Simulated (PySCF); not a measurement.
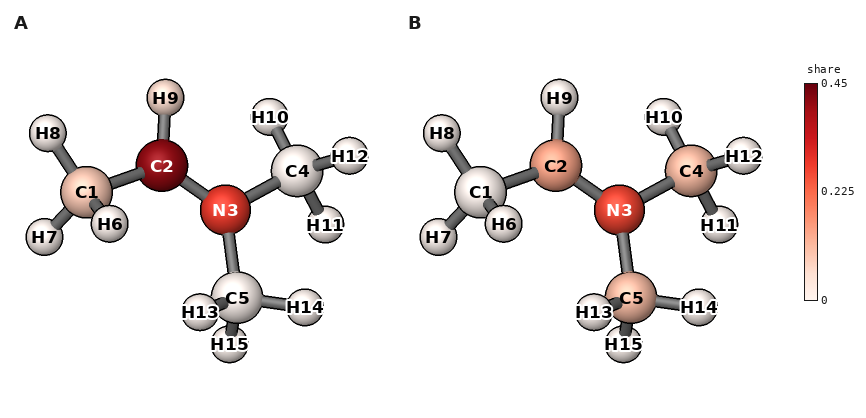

Each panel colours the atoms by their Löwdin share in one orbital (up to four of the largest shares; other atoms are shown as zero). Charge +1, singlet. Geometry: a frame of a GFN2-xTB molecular-dynamics simulation, not a minimum. Computed with PBE0/def2-SVPD (PySCF 2.14.0).

Question: The panels show the HOMO, LUMO, in some order. Which is which?

Answer: A: LUMO, −6.64 eV; C2 0.41, N3 0.28, C1 0.09, H9 0.06
B: HOMO, −14.25 eV; N3 0.27, C2 0.14, C4 0.11, C5 0.11

Run time: the TDDFT PBE0/def2-SVPD run behind this (15 atoms in its input) took 14 s on one thread of Arm Neoverse V2, with a peak memory of 0.75 GiB. The host was shared with other jobs, which can slow a run.
